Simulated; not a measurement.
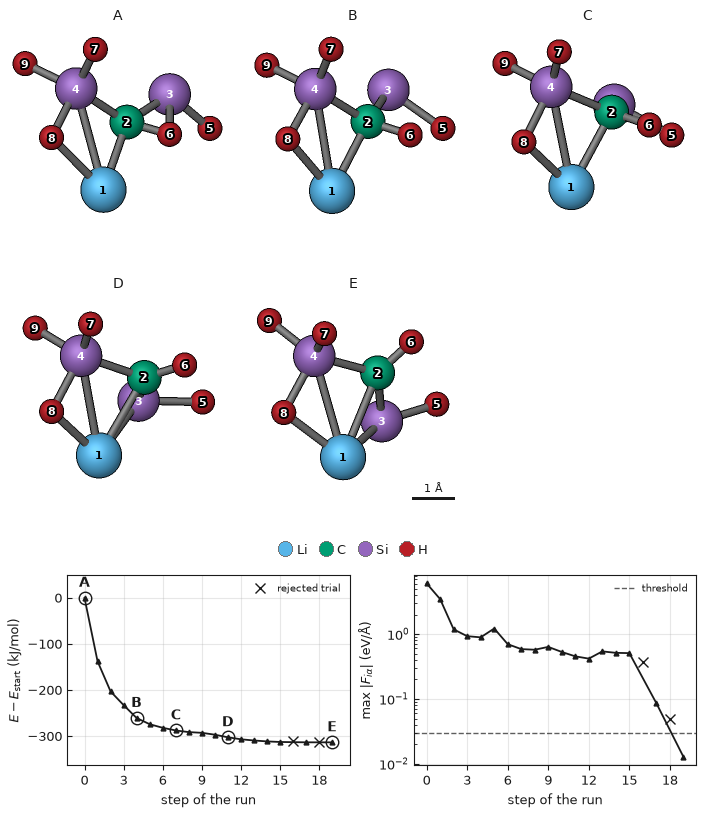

Frames of a relaxation of CH$_{5}$LiSi$_{2}$, marked on the history of the run. A ball-and-stick model, seen from a free direction.



Computed with RKS PBE-D4/def2-SVP. Settings: force threshold 0.03 eV/Å; at most 250 steps.

> What happens along the run?

The energy falls by 313.4 kJ/mol in 17 accepted moves (19 points after the start). Largest force component: 6 eV/Å at the start, 0.013 eV/Å at the end. The line search rejected the trial steps at points 16, 18 of the run, counted from 0. The atom that moves furthest after the best rigid fit is Si3 (1.51 Å). Largest moves by element: Si 1.51 Å, H 1.48 Å, C 0.57 Å, Li 0.19 Å. Near-neighbour distances that change, for instance: Li1–Si3 3.451 → 2.380 Å, Si3–H6 1.494 → 2.546 Å, Li1–C2 1.931 → 2.269 Å, Li1–H8 2.018 → 1.871 Å. New bonds form: Li1–Si3 (3.45 → 2.38 Å). Bond angles that change, for instance: Li1–C2–Si3 145.6° → 70.4°, Si3–C2–H6 61.2° → 119.5°, Li1–C2–H6 93.0° → 145.5°. The run took 29 s on 2 threads of Intel Xeon @ 2.60GHz, with other jobs on the host. From step 0 to 4: Si3 moves most (0.64 Å), energy −260.7 kJ/mol. From step 4 to 7: Si and H atoms move most (0.41 Å), energy −26.9 kJ/mol. From step 7 to 11: Si3 moves most (0.61 Å), energy −14.9 kJ/mol. From step 11 to 19: H6 moves most (0.54 Å), energy −10.9 kJ/mol.

| step | E − E(0), kJ/mol | largest force component, eV/Å | note |
| --- | --- | --- | --- |
| 0 | 0.00 | 6.0432 |  |
| 1 | -137.64 | 3.4603 |  |
| 2 | -203.00 | 1.1834 |  |
| 3 | -232.70 | 0.9291 |  |
| 4 | -260.70 | 0.8917 |  |
| 5 | -274.07 | 1.2198 |  |
| 6 | -281.87 | 0.6998 |  |
| 7 | -287.62 | 0.5873 |  |
| 8 | -291.19 | 0.5743 |  |
| 9 | -292.73 | 0.6353 |  |
| 10 | -296.82 | 0.5304 |  |
| 11 | -302.47 | 0.4541 |  |
| 12 | -306.79 | 0.4189 |  |
| 13 | -309.36 | 0.5415 |  |
| 14 | -311.39 | 0.5143 |  |
| 15 | -312.60 | 0.5090 |  |
| 16 | -310.54 | 0.3751 | rejected |
| 17 | -313.35 | 0.0860 |  |
| 18 | -313.32 | 0.0485 | rejected |
| 19 | -313.41 | 0.0128 |  |
